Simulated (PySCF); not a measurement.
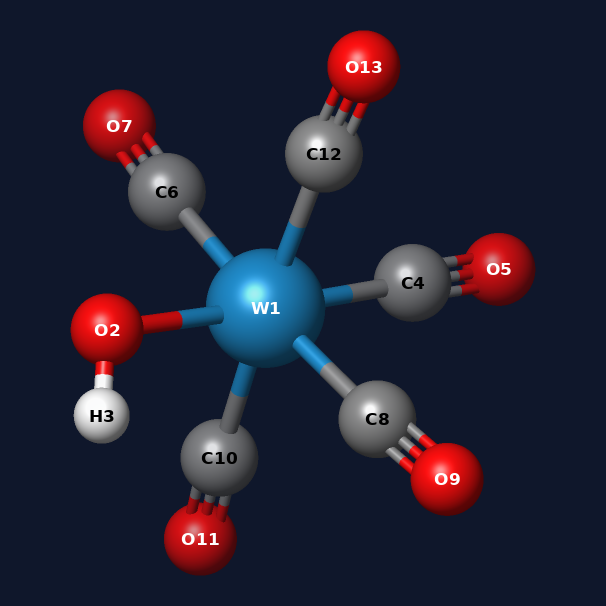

Atoms carry their numbers in the input. Charge −1, singlet. Computed geometry: PBE0-D3(BJ)/def2-SVP optimisation. No frequency run is at hand to confirm it as a minimum.

List the bonds and their lengths.

```
   bond  length (Å)
  W1–O2       2.133
  W1–C4       1.996
  W1–C6       2.063
  W1–C8       2.054
 W1–C10       2.056
 W1–C12       2.062
  O2–H3       0.961
  C4–O5       1.168
  C6–O7       1.153
  C8–O9       1.155
C10–O11       1.155
C12–O13       1.153
```

Cost: the PBE0-D3(BJ)/def2-SVP geometry optimisation behind this took 3.3 min of wall time on one thread of Intel Xeon 6975P-C. Shared host.
